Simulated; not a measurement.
**TiAl4Ni3: a trial structure relaxed**

Aim: relax a trial structure of TiAl4Ni3 and see where it ends.

Method: DFT PBE, scalar-relativistic, plane waves, PAW.

**1. The system as given**

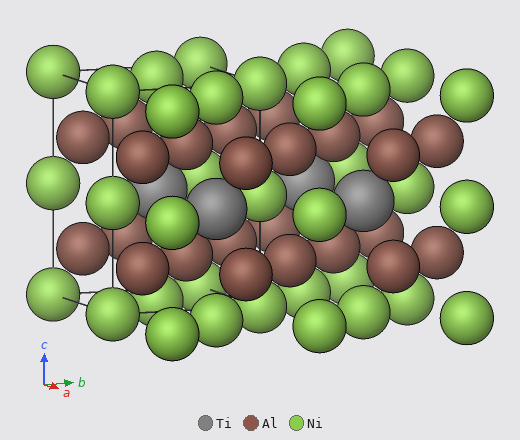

The starting structure, seen slightly off an axis (titanium grey, aluminium brown, nickel green). 2×2×1 cells are drawn. Atoms on the faces are drawn again on the opposite ones.

As a file:

```
CELL_PARAMETERS angstrom
4.22807 0.00000 0.00000
0.00000 4.22807 0.00000
0.00000 0.00000 5.97939
ATOMIC_POSITIONS crystal
Ti 0.50000 0.50000 0.50000
Al 0.50000 0.00000 0.75000
Al 0.00000 0.50000 0.75000
Al 0.50000 0.00000 0.25000
Al 0.00000 0.50000 0.25000
Ni 0.00000 0.00000 0.00000
Ni 0.50000 0.50000 0.00000
Ni 0.00000 0.00000 0.50000
```

The start is an ordering of an alloy on its end members' structure types: elements ordered on the sites of the AlNi type, Ti/Ni on Ni (P4/mmm, No. 123).

**2. A first look at the guess**

Input file input.yaml:

```yaml
crystal:
  lattice:
    - [4.22806569, 0.0, 0.0]
    - [0.0, 4.22806569, 0.0]
    - [0.0, 0.0, 5.97938784]
  atoms:
    - { symbol: Ti, position: [0.5, 0.5, 0.5] }
    - { symbol: Al, position: [0.5, 0.0, 0.75] }
    - { symbol: Al, position: [0.0, 0.5, 0.75] }
    - { symbol: Al, position: [0.5, 0.0, 0.25] }
    - { symbol: Al, position: [0.0, 0.5, 0.25] }
    - { symbol: Ni, position: [0.0, 0.0, 0.0], spin: 2.0 }
    - { symbol: Ni, position: [0.5, 0.5, 0.0], spin: -2.0 }
    - { symbol: Ni, position: [0.0, 0.0, 0.5], spin: -2.0 }
basis:
  ecutwfc: 420
kpoints:
  mp_grid: { grid: [4, 4, 4] }
hamiltonian:
  xc: pbe
scf:
  occupations: { method: gaussian, width: 0.1 }
  lower_state_search: "off"
output:
  forces: true
  stress: true
  eigenvalues: true
  populations: true
magnetization:
  spin_polarized: true
```

Command:

```console
$ dft run input.yaml --threads 1 --pin off --max-ram 2560MiB --backend cpu --events-out ev --progress --plain --runs-dir out
```

Standard output, shortened:

```text
[...]
SCF converged after 25 iterations
Magnetization: -0.7067 μB (38.6466 up, 39.3534 down)
Absolute magnetization: 0.7900 μB (∫|ρ↑−ρ↓|, with the PAW one-centre terms)
Spin contamination: 0.0207 ħ² per cell (⟨S²⟩ above its minimum at these occupations)
[...]
Free energy (F): -22172.430771 eV
[...]
E sigma→0 (E₀):  -22172.417154 eV
Entropy (-TS):   -0.027233 eV (-3.404 meV/atom)
Fermi energy:    12.620338 eV
[...]
--- Forces (eV/Å), atoms counted from 1 ---
  atom   1  Ti     0.00000000     0.00000000     0.00000000
  atom   2  Al    -0.00000000     0.00000000     1.30129151
  atom   3  Al     0.00000000     0.00000000     1.30129151
[...]
  atom   7  Ni     0.00000000     0.00000000     0.00000000
  atom   8  Ni     0.00000000     0.00000000     0.00000000
[...]
--- Stress (GPa, compression-positive) ---
       -3.580283       0.000000       0.000000
        0.000000      -3.580283       0.000000
        0.000000       0.000000       2.365723
  P = ⅓ Tr σ = -1.5983 GPa (-15.983 kbar)
--- Band table (eV; the first three rows and the last of 36) ---
[...]
--- Löwdin populations: 8 sites ---
  site symbol       q [e]    m [muB]
     0     Ti     11.6783    -0.4521
     1     Al      3.3139    -0.0099
     2     Al      3.3139    -0.0099
     3     Al      3.3139    -0.0099
     4     Al      3.3139    -0.0099
     5     Ni     17.5520    -0.0346
     6     Ni     17.4312    -0.1144
     7     Ni     17.4624    -0.0635
  spilling = 0.007953 (of n_electrons = 78.000000)
```

It took 57 s on 1 thread of Intel Xeon at 2.50GHz (Skylake/Cascade Lake), shared host; peak memory 0.51 GiB.

Per atom:

| atom | moment in the atom's sphere (μB) | Löwdin electrons |
| --- | --- | --- |
| Ti1 | -0.33 | 11.68 |
| Al2 | -0.01 | 3.31 |
| Al3 | -0.01 | 3.31 |
| Al4 | -0.01 | 3.31 |
| Al5 | -0.01 | 3.31 |
| Ni6 | -0.02 | 17.55 |
| Ni7 | -0.12 | 17.43 |
| Ni8 | -0.07 | 17.46 |

The Löwdin counts miss 0.62 of the 78 electrons, which the atomic orbitals do not span, so they are no charges.

The probe gives pressure -1.6 GPa, largest force 1.30 eV/Å, gap on this mesh none (metal). A guess like this is first relaxed loosely on the coarse mesh.

[end of part 1 of 3]
